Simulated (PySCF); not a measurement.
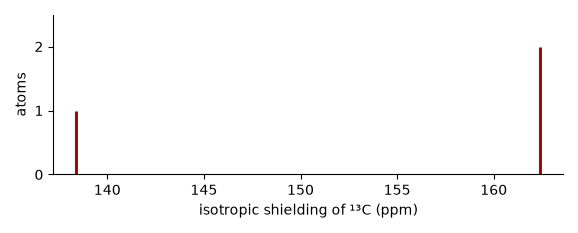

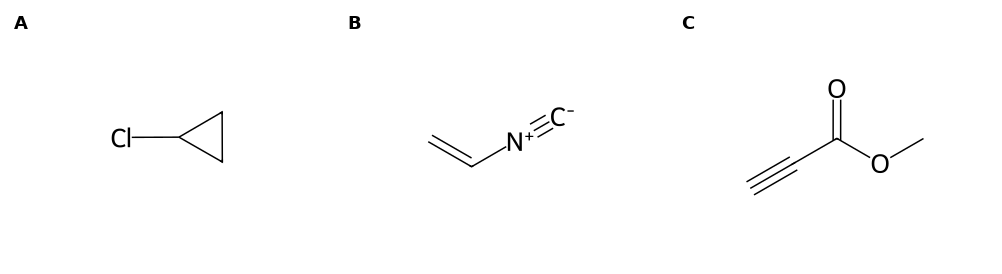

The sticks are computed shieldings of one of the molecules, for one fixed geometry (PBE0-D3(BJ)/def2-SVP) with near-equal lines merged to their mean. Low shielding means a high chemical shift. Method: GIAO BLYP/pcSseg-2 NMR shielding, non-relativistic, gas phase (PySCF 2.14.0).

### Which molecule gives this pattern?

A, `ClC1CC1`. Its 3 C atoms give lines at 138.4, 162.4 (2 atoms) ppm.

Timing: 3 timed runs behind this (BLYP/pcSseg-2 NMR shielding; inputs of 7 to 10 atoms) took 14 to 47 s of wall time each, on one thread of Intel Xeon Platinum 8259CL or Intel Xeon Platinum 8488C. The hosts were shared with other jobs.
